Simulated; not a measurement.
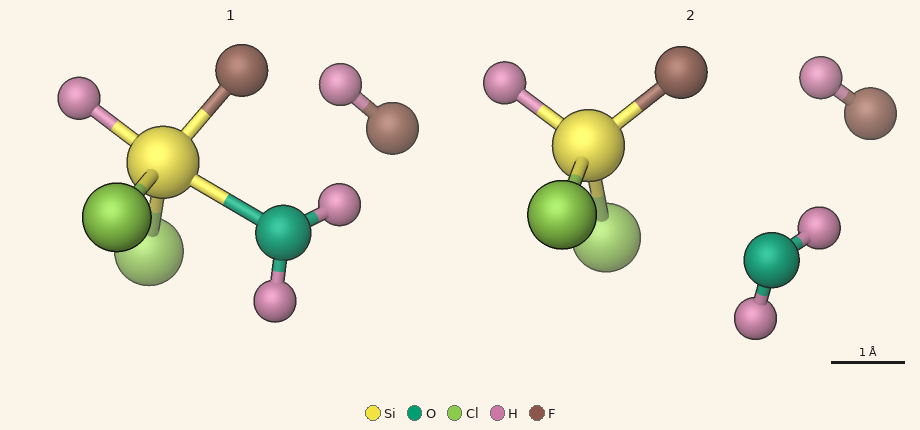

Two geometries of SiH4OCl2F2, drawn at one scale. One is the start of a relaxation, the other its converged end. Style: ball-and-stick. Shown at a tilt.

These are results of RKS LDA/6-31G* in the program, not measurements. Set-up: no spin polarisation; force threshold 0.03 eV/Å; at most 50 steps.

Which of the two is the end point?

Answer. Structure 1 is the relaxed one. The run was meant to prepare an end point of a later path (reaction) calculation, from a guessed geometry; whether the relaxed structure still is that end point isn't judged here. The atom that moves furthest after the best rigid fit is the O atom (0.60 Å). Largest moves by element: O 0.60 Å, Si 0.53 Å, H 0.52 Å, F 0.46 Å, Cl 0.23 Å. Among the contacts that change: O–Si 3.062 → 1.969 Å, F–H 0.923 → 0.985 Å, Cl–Si 2.040 → 2.096 Å, H–O 0.977 → 1.030 Å. New bonds form: O–Si (3.06 → 1.97 Å). Among the angles between lasting bonds that change: H–Si–F 105.3° → 92.8°, Cl–Si–H 108.6° → 98.3°, Cl–Si–H 107.3° → 97.2°. After 9 accepted moves (11 points after the start) the energy has fallen by 74.3 kJ/mol. Largest force component: 1.2 eV/Å at the start, 0.0085 eV/Å at the end. The line search rejected the trial steps at points 8, 10 of the run, counted from 0.

Cost: the LDA/6-31G* relaxation behind this (10 atoms in its input) took 23 s of wall time on 2 threads of Arm Neoverse V1, with a peak memory of 0.15 GiB. Launch command: `dft run input.yaml --threads 2 --pin off --max-ram 3072MiB --backend cpu --events-out ev --progress --plain --runs-dir out`. The host was shared with other jobs. The program was a development build.
